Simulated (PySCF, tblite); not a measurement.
# C₂H₆FNSi: bond homolysis, EPR parameters

Wanted: bond homolysis, EPR parameters for C₂H₆FNSi (`FC/C=N\[SiH3]`).

Programs: tblite 0.8.0 and PySCF 2.14.0, with routines of our own; each step states its level. All values are computed. Atoms count from 0.

## Step 1: The starting structure

11 atoms, charge 0, multiplicity 1; geometry from: start built from the parent or by distance geometry.

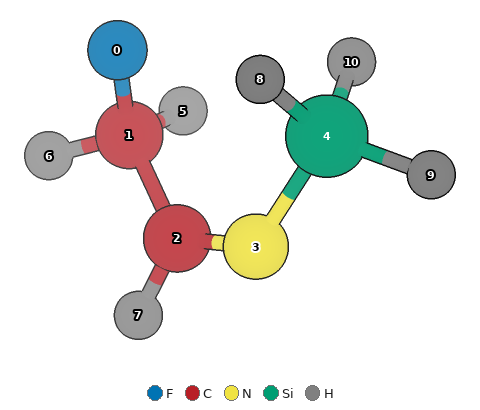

The starting geometry (fluorine blue, carbon red, nitrogen yellow, silicon teal, hydrogen grey).

## Step 2: Geometry optimisation with GFN2-xTB

What the job is given:

```
{"job": {"kind": "relax", "xc": "GFN2-xTB", "basis": "xTB"}, "charge": 0, "multiplicity": 1}
F     -0.783500     1.598000    -0.051400
C     -1.409100     0.414600    -0.304600
C     -0.816500    -0.730400     0.551900
N      0.395900    -1.010800     0.804200
Si     1.721300    -0.070100     0.265900
H     -1.313500     0.160600    -1.352000
H     -2.459500     0.521100    -0.053300
H     -1.581500    -1.416500     0.942400
H      1.835900     1.149900     1.081600
H      2.957000    -0.869000     0.368700
H      1.464300     0.257900    -1.176500
```

Run with:

```
$ OMP_NUM_THREADS=1 python redox_run.py task.json out
```

One launch serves the whole session: the jobs run in the order shown.

Output:

```text
step      E/eV     max force
  0    -454.62666    2.174
  1    -454.68328    1.873
  2    -454.71323    0.501
  3    -454.72199    0.387
  4    -454.73766    0.331
  5    -454.74188    0.315
  6    -454.75546    0.225
  7    -454.76210    0.230
  8    -454.76811    0.221
  9    -454.77237    0.191
 10    -454.77690    0.180
 11    -454.78059    0.169
 12    -454.78279    0.132
 13    -454.78377    0.091
 14    -454.78462    0.099
 15    -454.78598    0.128
 16    -454.78778    0.149
 17    -454.78950    0.129
 18    -454.79078    0.100
 19    -454.79187    0.119
 20    -454.79309    0.116
 21    -454.79463    0.120
 22    -454.79633    0.115
 23    -454.79812    0.120
 24    -454.80027    0.156
 25    -454.80313    0.187
 26    -454.80632    0.176
 27    -454.80908    0.150
 28    -454.81108    0.127
 29    -454.81261    0.116
 30    -454.81407    0.113
 31    -454.81541    0.092
 32    -454.81635    0.085
 33    -454.81700    0.066
 34    -454.81768    0.076
 35    -454.81846    0.076
 36    -454.81948    0.105
 37    -454.82092    0.125
 38    -454.82243    0.137
 39    -454.82495    0.144
 40    -454.82793    0.135
 41    -454.83070    0.112
 42    -454.83288    0.140
 43    -454.83434    0.186
 44    -454.83608    0.232
 45    -454.83912    0.157
 46    -454.84228    0.079
 47    -454.84446    0.108
 48    -454.84540    0.134
 49    -454.84691    0.098
 50    -454.84793    0.058
 51    -454.84849    0.054
 52    -454.84877    0.075
 53    -454.84904    0.050
 54    -454.84926    0.053
 55    -454.84944    0.040
 56    -454.84953    0.041
 57    -454.84965    0.041
 58    -454.84980    0.033
 59    -454.84999    0.038
 60    -454.85019    0.044
 61    -454.85037    0.037
 62    -454.85049    0.032
 63    -454.85057    0.058
 64    -454.85068    0.029
 65    -454.85078    0.024
 66    -454.85086    0.021
 67    -454.85094    0.024
 68    -454.85104    0.029
 69    -454.85120    0.035
 70    -454.85150    0.047
 71    -454.85200    0.065
 72    -454.85258    0.089
 73    -454.85314    0.061
 74    -454.85193    0.264
 75    -454.85403    0.091
 76    -454.85451    0.070
 77    -454.85703    0.131
 78    -454.85883    0.212
 79    -454.86060    0.209
 80    -454.86182    0.186
 81    -454.86216    0.125
 82    -454.86382    0.059
 83    -454.86412    0.069
 84    -454.86460    0.076
 85    -454.86513    0.073
 86    -454.86585    0.065
 87    -454.86646    0.041
 88    -454.86708    0.049
 89    -454.86727    0.024
 90    -454.86735    0.026
 91    -454.86742    0.028
 92    -454.86749    0.024
 93    -454.86769    0.019
 94    -454.86787    0.024
 95    -454.86802    0.019
 96    -454.86812    0.023
 97    -454.86820    0.024
 98    -454.86828    0.020
 99    -454.86834    0.016
100    -454.86836    0.008
```

Step by step: (not every step is listed)

```
step  energy from step 0 (eV)  largest force (eV/Å)
   0                   0.0000                2.1736
   1                  -0.0566                1.8726
   2                  -0.0866                0.5007
   3                  -0.0953                0.3873
   4                  -0.1110                0.3309
   5                  -0.1152                0.3152
   6                  -0.1288                0.2253
   7                  -0.1354                0.2303
   8                  -0.1414                0.2206
  16                  -0.1611                0.1485
  24                  -0.1736                0.1561
  32                  -0.1897                0.0853
  40                  -0.2013                0.1349
  48                  -0.2187                0.1340
  56                  -0.2229                0.0411
  64                  -0.2240                0.0291
  72                  -0.2259                0.0888
  80                  -0.2352                0.1860
  88                  -0.2404                0.0493
  95                  -0.2414                0.0191
  96                  -0.2415                0.0226
  97                  -0.2415                0.0236
  98                  -0.2416                0.0198
  99                  -0.2417                0.0164
 100                  -0.2417                0.0077
```

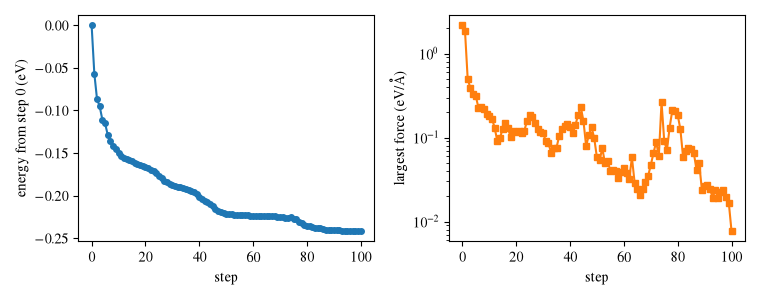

Energy and force, step by step.

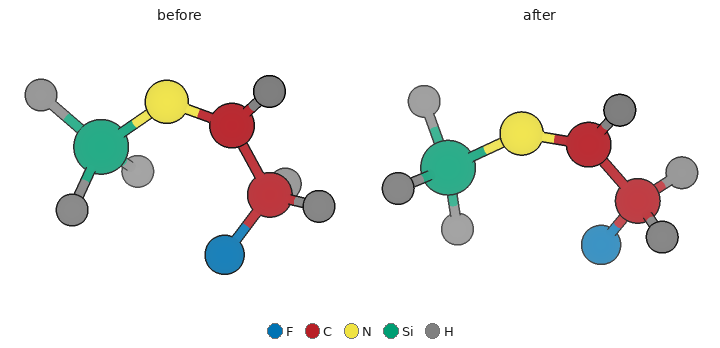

The geometry before (left) and after (right).

Distances of close pairs at the start and the end, largest changes first:

```
   bond  before (Å)  after (Å)  change (Å)
  C1–C2       1.548      1.507      -0.040
Si4–H10       1.501      1.461      -0.040
  C2–N3       1.270      1.241      -0.029
  C1–H5       1.082      1.097      +0.015
 Si4–H9       1.475      1.462      -0.013
  C1–H6       1.085      1.097      +0.012
 N3–Si4       1.712      1.722      +0.010
 Si4–H8       1.472      1.463      -0.009
```

The final coordinates are the input of the step that follows.

## Step 3: Vibrational analysis with GFN2-xTB

What the job is given:

```
{"job": {"kind": "ir", "xc": "GFN2-xTB", "basis": "xTB"}, "charge": 0, "multiplicity": 1}
F     -0.739019     1.107322    -1.108808
C     -1.562865     0.252060    -0.432076
C     -0.831600    -0.630209     0.547346
N      0.379261    -0.678302     0.814818
Si     1.853622     0.085838     0.358211
H     -2.074046    -0.367865    -1.179013
H     -2.302032     0.863501     0.100351
H     -1.519593    -1.304973     1.067876
H      2.304560     0.599346     1.651541
H      2.629346    -1.067590    -0.096089
H      1.873216     1.146214    -0.647335
```

Output:

```text
mode    cm-1     km/mol
  1      68.6      9.32
  2      98.9      5.73
  3     144.3      8.46
  4     275.0      0.70
  5     298.3      1.11
  6     552.9     17.18
  7     615.7    110.88
  8     706.3     79.85
  9     733.5     29.68
 10     737.6     21.60
 11     749.5    192.69
 12     810.2    143.96
 13     817.1    433.98
 14     918.5     60.40
 15     965.4      1.20
 16    1088.8     40.47
 17    1191.3      4.06
 18    1288.3      2.63
 19    1324.2      8.34
 20    1404.5     10.93
 21    1801.1    231.01
 22    2253.0    368.54
 23    2262.8    392.79
 24    2279.2    103.74
 25    2877.5     75.81
 26    2915.9     13.04
 27    2927.8     22.30
ZPE 192.038  H(298)-E 212.770  G(298)-E 111.542 kJ/mol  S 339.52 J/(mol K)
```

Which atoms move in the most intense modes:

```
cm⁻¹  km/mol                                 atoms
 616   110.9             H9 33 %, H8 33 %, N3 13 %
 750   192.7                      H9 47 %, H8 47 %
 810   144.0            H10 56 %, H9 22 %, H8 18 %
 817   434.0  H8 30 %, H10 28 %, H9 25 %, Si4 12 %
1801   231.0                      C2 50 %, N3 48 %
2253   368.5            H8 44 %, H10 32 %, H9 21 %
2263   392.8                      H9 56 %, H8 38 %
2279   103.7            H10 64 %, H9 21 %, H8 15 %
```

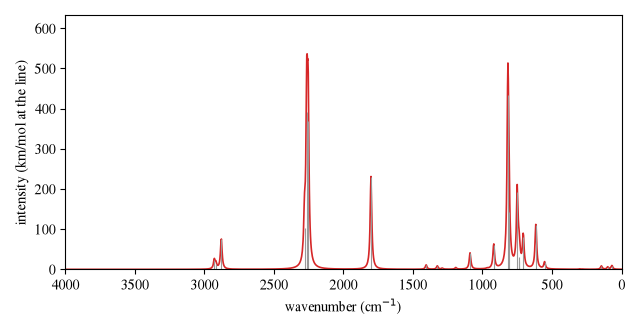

The infrared spectrum from these modes, unscaled. Lines are broadened to a width of 14 cm⁻¹ (Lorentzian).

## Step 4: Single point (C₂H₆FNSi): wB97X-D3(BJ)/def2-TZVP

Geometry: GFN2-xTB.

The job, as its differences from that of step 3:

```diff
@@ -1,2 +1,2 @@
-{"job": {"kind": "ir", "xc": "GFN2-xTB", "basis": "xTB"}, "charge": 0, "multiplicity": 1}
+{"job": {"kind": "sp", "xc": "wB97X", "basis": "def2-TZVP", "d3": "d3bj", "grid": 2}, "charge": 0, "multiplicity": 1}
 F     -0.739019     1.107322    -1.108808
```

Output:

```text
coarse grid: 9664 points
cycle   1  E = -523.9879739194  dE =  5.467e-01  |g| = 6.765e-01  |ddm| = 2.398e+00
cycle   2  E = -523.9669399143  dE =  2.103e-02  |g| = 8.298e-01  |ddm| = 8.095e-01
cycle   3  E = -524.0837457350  dE = -1.168e-01  |g| = 4.731e-02  |ddm| = 4.488e-01
cycle   4  E = -524.0843826318  dE = -6.369e-04  |g| = 2.589e-02  |ddm| = 6.210e-02
cycle   5  E = -524.0845292912  dE = -1.467e-04  |g| = 8.994e-03  |ddm| = 2.939e-02
cycle   6  E = -524.0845502416  dE = -2.095e-05  |g| = 3.202e-03  |ddm| = 1.006e-02
cycle   7  E = -524.0845532151  dE = -2.974e-06  |g| = 8.998e-04  |ddm| = 5.376e-03
final grid: 89176 points
cycle   8  E = -524.0785528563  dE = -4.021e-05  |g| = 3.965e-03  |ddm| = 2.284e-02
cycle   9  E = -524.0785534981  dE = -6.418e-07  |g| = 3.532e-03  |ddm| = 4.287e-03
cycle  10  E = -524.0785550832  dE = -1.585e-06  |g| = 4.369e-04  |ddm| = 1.748e-03
cycle  11  E = -524.0785551181  dE = -3.483e-08  |g| = 1.589e-04  |ddm| = 4.194e-04
cycle  12  E = -524.0785551256  dE = -7.534e-09  |g| = 4.346e-05  |ddm| = 1.884e-04
converged SCF energy = -524.0785551256
```

It took 21 s on 1 thread of Intel Xeon at 2.50GHz, shared host; peak memory 0.67 GiB.

## Step 5: Optimising the geometry with GFN2-xTB

This step treats C₂H₅FNSi radical, labelled `FC/C=N\[SiH2]` (the label fixes atoms and charge, not where charge and spin sit).

What the job is given:

```
{"job": {"kind": "relax", "xc": "GFN2-xTB", "basis": "xTB"}, "charge": 0, "multiplicity": 2}
F     -0.722800     1.101200    -1.114100
C     -1.573600     0.260700    -0.455100
C     -0.814200    -0.637800     0.550500
N      0.376800    -0.663700     0.794200
Si     1.850400     0.082000     0.369500
H     -2.085000    -0.369600    -1.187800
H     -2.301600     0.869300     0.089300
H     -1.508100    -1.296000     1.072900
H      2.638400    -1.074400    -0.097300
H      1.863900     1.143500    -0.642000
```

Output:

```text
step      E/eV     max force
  0    -439.41946    3.997
  1    -439.49580    2.746
  2    -439.58877    1.137
  3    -439.63228    0.863
  4    -439.68250    1.267
  5    -439.77941    1.130
  6    -439.81389    0.540
  7    -439.82910    0.497
  8    -439.85236    0.704
  9    -439.86338    0.660
 10    -439.88011    0.344
 11    -439.88967    0.314
 12    -439.89666    0.339
 13    -439.90125    0.305
 14    -439.90572    0.210
 15    -439.90945    0.218
 16    -439.91252    0.168
 17    -439.91475    0.184
 18    -439.91675    0.144
 19    -439.91891    0.171
 20    -439.92148    0.199
 21    -439.92363    0.163
 22    -439.92568    0.131
 23    -439.92788    0.195
 24    -439.93007    0.217
 25    -439.93170    0.138
 26    -439.93295    0.107
 27    -439.93424    0.129
 28    -439.93612    0.227
 29    -439.93877    0.282
 30    -439.94168    0.222
 31    -439.94435    0.162
 32    -439.94687    0.184
 33    -439.94971    0.206
 34    -439.95241    0.235
 35    -439.95343    0.198
 36    -439.95525    0.088
 37    -439.95568    0.052
 38    -439.95626    0.100
 39    -439.95703    0.136
 40    -439.95810    0.151
 41    -439.95883    0.093
 42    -439.95918    0.035
 43    -439.95930    0.044
 44    -439.95940    0.034
 45    -439.95948    0.029
 46    -439.95954    0.027
 47    -439.95961    0.032
 48    -439.95972    0.047
 49    -439.95991    0.052
 50    -439.96018    0.066
 51    -439.96045    0.065
 52    -439.96062    0.042
 53    -439.96069    0.019
 54    -439.96071    0.012
 55    -439.96072    0.013
 56    -439.96073    0.013
 57    -439.96075    0.013
 58    -439.96076    0.011
 59    -439.96076    0.006
```

Along the way: (not every step is listed)

```
step  energy from step 0 (eV)  largest force (eV/Å)
   0                   0.0000                3.9966
   1                  -0.0763                2.7456
   2                  -0.1693                1.1366
   3                  -0.2128                0.8625
   4                  -0.2630                1.2669
   5                  -0.3599                1.1300
   6                  -0.3944                0.5396
   7                  -0.4096                0.4973
   8                  -0.4329                0.7036
  12                  -0.4772                0.3386
  16                  -0.4931                0.1676
  20                  -0.5020                0.1985
  24                  -0.5106                0.2171
  28                  -0.5167                0.2269
  32                  -0.5274                0.1844
  36                  -0.5358                0.0877
  40                  -0.5386                0.1509
  44                  -0.5399                0.0337
  48                  -0.5403                0.0474
  52                  -0.5412                0.0420
  54                  -0.5412                0.0120
  55                  -0.5413                0.0132
  56                  -0.5413                0.0126
  57                  -0.5413                0.0130
  58                  -0.5413                0.0108
  59                  -0.5413                0.0059
```

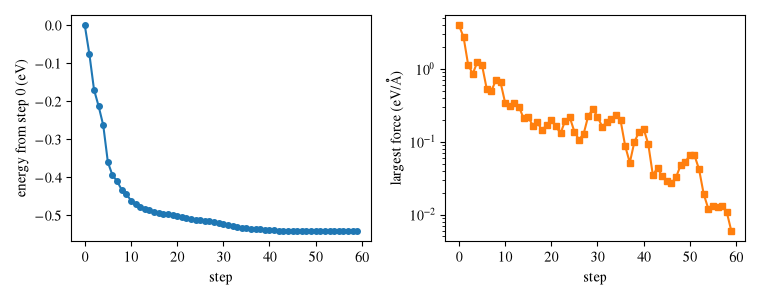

Energy and largest force along the relaxation.

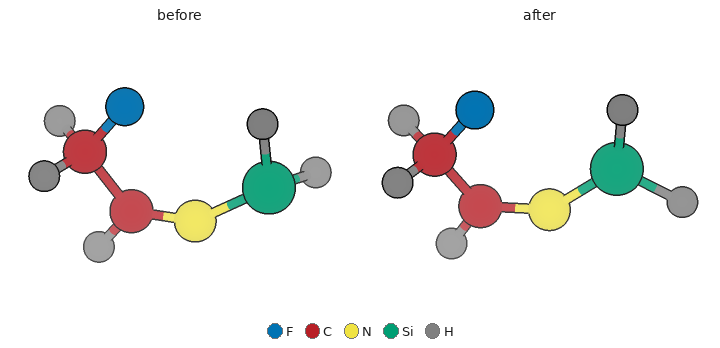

Before and after, at one scale.

Distances of close pairs at the start and the end, largest changes first:

```
  bond  before (Å)  after (Å)  change (Å)
 C2–N3       1.216      1.297      +0.081
N3–Si4       1.705      1.646      -0.059
 C1–C2       1.548      1.500      -0.048
Si4–H8       1.475      1.448      -0.027
Si4–H9       1.466      1.452      -0.014
 F0–C1       1.365      1.375      +0.009
 C2–H7       1.090      1.082      -0.008
 C1–H5       1.093      1.100      +0.006
```

The end geometry stands in the next job.

## Step 6: Harmonic vibrations with GFN2-xTB

What the job is given:

```
{"job": {"kind": "ir", "xc": "GFN2-xTB", "basis": "xTB"}, "charge": 0, "multiplicity": 2}
F     -0.770496     1.149825    -1.022656
C     -1.630959     0.295312    -0.375210
C     -0.890371    -0.708836     0.456891
N      0.396598    -0.821696     0.569528
Si     1.755162    -0.090364    -0.005000
H     -2.234125    -0.195847    -1.152312
H     -2.289886     0.919077     0.245018
H     -1.516720    -1.396670     1.009943
H      2.908711    -0.756198     0.562282
H      1.996141     1.020701    -0.908260
```

Output:

```text
mode    cm-1     km/mol
  1      38.1     18.18
  2     131.5     15.14
  3     185.9      1.20
  4     302.1      0.18
  5     321.7      2.74
  6     453.2     19.10
  7     539.4     57.54
  8     575.7      5.12
  9     692.8     85.88
 10     787.4     62.98
 11     866.1     61.20
 12     922.5      3.40
 13     986.4     64.57
 14    1085.0     25.27
 15    1177.7      5.85
 16    1277.4      2.51
 17    1300.6     16.74
 18    1423.0      6.92
 19    1517.4     67.17
 20    2353.7    364.76
 21    2406.6    162.50
 22    2861.7     30.37
 23    2890.5     63.14
 24    3026.9     29.93
ZPE 168.216  H(298)-E 188.605  G(298)-E 86.560 kJ/mol  S 342.26 J/(mol K)
```

The strongest bands and the atoms that carry them (share of the mass-weighted mode):

```
cm⁻¹  km/mol                                atoms
 693    85.9   C2 31 %, N3 28 %, C1 19 %, F0 12 %
 787    63.0                     H8 45 %, H9 43 %
 866    61.2           C2 26 %, C1 21 %, Si4 20 %
 986    64.6  C1 22 %, H7 20 %, Si4 18 %, F0 14 %
1517    67.2                     N3 48 %, C2 44 %
2354   364.8                              H9 88 %
2407   162.5                              H8 89 %
2890    63.1                     H6 58 %, H5 38 %
```

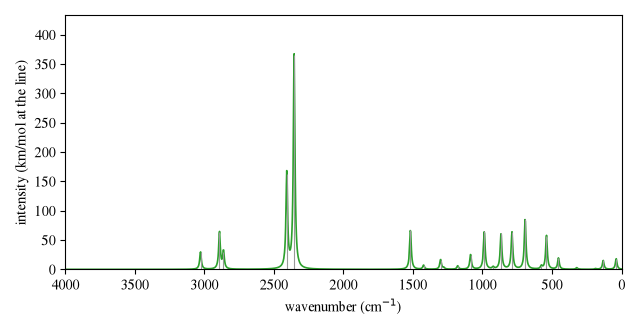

The infrared spectrum from these modes, unscaled. Lines are broadened to a width of 14 cm⁻¹ (Lorentzian).

## Step 7: Single point (C2H5FNSi radical, FC/C=N\[SiH2]): wB97X-D3(BJ)/def2-TZVP

Geometry: GFN2-xTB.

The job, as its differences from that of step 6:

```diff
@@ -1,2 +1,2 @@
-{"job": {"kind": "ir", "xc": "GFN2-xTB", "basis": "xTB"}, "charge": 0, "multiplicity": 2}
+{"job": {"kind": "sp", "xc": "wB97X", "basis": "def2-TZVP", "d3": "d3bj", "grid": 2}, "charge": 0, "multiplicity": 2}
 F     -0.770496     1.149825    -1.022656
```

Output:

```text
coarse grid: 9048 points
cycle   1  E = -523.3285649099  dE =  5.868e-01  |g| = 4.524e-01  |ddm| = 1.700e+00
cycle   2  E = -523.3233435624  dE =  5.221e-03  |g| = 5.297e-01  |ddm| = 5.255e-01
cycle   3  E = -523.4167913092  dE = -9.345e-02  |g| = 3.697e-02  |ddm| = 2.865e-01
cycle   4  E = -523.4180027586  dE = -1.211e-03  |g| = 1.901e-02  |ddm| = 4.844e-02
cycle   5  E = -523.4183803500  dE = -3.776e-04  |g| = 9.121e-03  |ddm| = 2.660e-02
cycle   6  E = -523.4185125844  dE = -1.322e-04  |g| = 4.729e-03  |ddm| = 1.367e-02
cycle   7  E = -523.4185671608  dE = -5.458e-05  |g| = 2.296e-03  |ddm| = 1.131e-02
cycle   8  E = -523.4185786896  dE = -1.153e-05  |g| = 8.184e-04  |ddm| = 5.754e-03
cycle   9  E = -523.4185799454  dE = -1.256e-06  |g| = 3.069e-04  |ddm| = 1.901e-03
final grid: 83800 points
cycle  10  E = -523.4132491429  dE = -4.180e-05  |g| = 3.013e-03  |ddm| = 1.543e-02
cycle  11  E = -523.4132499528  dE = -8.099e-07  |g| = 2.693e-03  |ddm| = 3.137e-03
cycle  12  E = -523.4132518579  dE = -1.905e-06  |g| = 3.491e-04  |ddm| = 1.344e-03
cycle  13  E = -523.4132519188  dE = -6.090e-08  |g| = 1.613e-04  |ddm| = 2.936e-04
cycle  14  E = -523.4132519403  dE = -2.153e-08  |g| = 5.912e-05  |ddm| = 1.489e-04
cycle  15  E = -523.4132519484  dE = -8.037e-09  |g| = 3.959e-05  |ddm| = 9.406e-05
converged SCF energy = -523.4132519484
```

Wall time 49 s (1 thread of Intel Xeon at 2.50GHz, shared host); peak memory 0.64 GiB.

## Step 8: Optimising the geometry with GFN2-xTB

This step treats C2H5FNSi radical, labelled `FC/[C]=N\[SiH3]` (the label fixes atoms and charge, not where charge and spin sit).

What the job is given:

```
{"job": {"kind": "relax", "xc": "GFN2-xTB", "basis": "xTB"}, "charge": 0, "multiplicity": 2}
F     -0.722800     1.101200    -1.114100
C     -1.573600     0.260700    -0.455100
C     -0.814200    -0.637800     0.550500
N      0.376800    -0.663700     0.794200
Si     1.850400     0.082000     0.369500
H     -2.085000    -0.369600    -1.187800
H     -2.301600     0.869300     0.089300
H      2.316000     0.608400     1.656600
H      2.638400    -1.074400    -0.097300
H      1.863900     1.143500    -0.642000
```

Output:

```text
step      E/eV     max force
  0    -439.20509    1.612
  1    -439.28482    1.116
  2    -439.29572    1.427
  3    -439.30844    0.358
  4    -439.31071    0.165
  5    -439.31577    0.203
  6    -439.32073    0.284
  7    -439.32618    0.276
  8    -439.33087    0.215
  9    -439.33412    0.158
 10    -439.33705    0.162
 11    -439.33997    0.181
 12    -439.34277    0.173
 13    -439.34514    0.134
 14    -439.34708    0.134
 15    -439.34892    0.134
 16    -439.35081    0.132
 17    -439.35250    0.159
 18    -439.35391    0.132
 19    -439.35513    0.130
 20    -439.35617    0.116
 21    -439.35714    0.104
 22    -439.35793    0.081
 23    -439.35851    0.060
 24    -439.35904    0.056
 25    -439.35966    0.065
 26    -439.36025    0.066
 27    -439.36070    0.048
 28    -439.36102    0.052
 29    -439.36133    0.045
 30    -439.36170    0.042
 31    -439.36203    0.041
 32    -439.36224    0.033
 33    -439.36238    0.030
 34    -439.36249    0.021
 35    -439.36255    0.015
 36    -439.36257    0.007
```

Relaxation path: (not every step is listed)

```
step  energy from step 0 (eV)  largest force (eV/Å)
   0                   0.0000                1.6122
   1                  -0.0797                1.1160
   2                  -0.0906                1.4274
   3                  -0.1034                0.3580
   4                  -0.1056                0.1648
   5                  -0.1107                0.2027
   6                  -0.1156                0.2839
   7                  -0.1211                0.2756
   8                  -0.1258                0.2150
  10                  -0.1320                0.1619
  12                  -0.1377                0.1731
  14                  -0.1420                0.1343
  16                  -0.1457                0.1325
  18                  -0.1488                0.1325
  20                  -0.1511                0.1157
  22                  -0.1528                0.0806
  24                  -0.1540                0.0555
  26                  -0.1552                0.0660
  28                  -0.1559                0.0524
  30                  -0.1566                0.0422
  31                  -0.1569                0.0407
  32                  -0.1572                0.0333
  33                  -0.1573                0.0305
  34                  -0.1574                0.0211
  35                  -0.1575                0.0152
  36                  -0.1575                0.0075
```

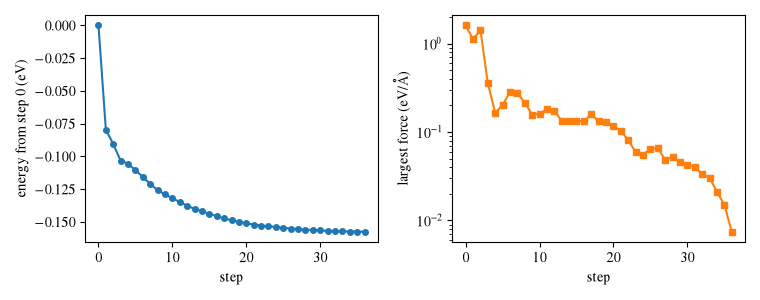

Energy and largest force along the relaxation.

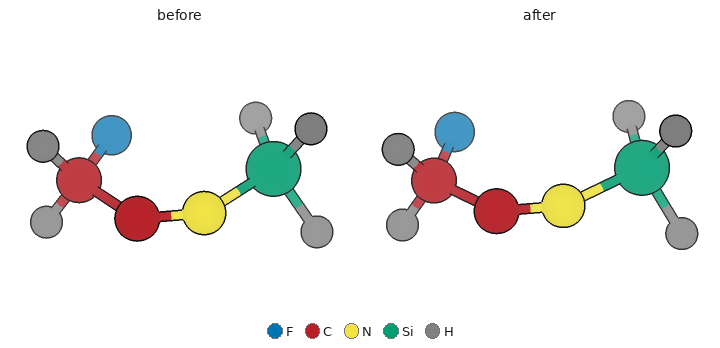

Before and after, at one scale.

Close pairs (by a distance rule), those that changed most:

```
  bond  before (Å)  after (Å)  change (Å)
 C1–C2       1.548      1.460      -0.088
 F0–C1       1.365      1.396      +0.031
N3–Si4       1.705      1.734      +0.029
Si4–H8       1.475      1.459      -0.016
Si4–H7       1.466      1.459      -0.007
Si4–H9       1.466      1.462      -0.004
 C2–N3       1.216      1.212      -0.004
 C1–H5       1.093      1.095      +0.001
```

The final coordinates are the input of the step that follows.

[end of part 1 of 4]
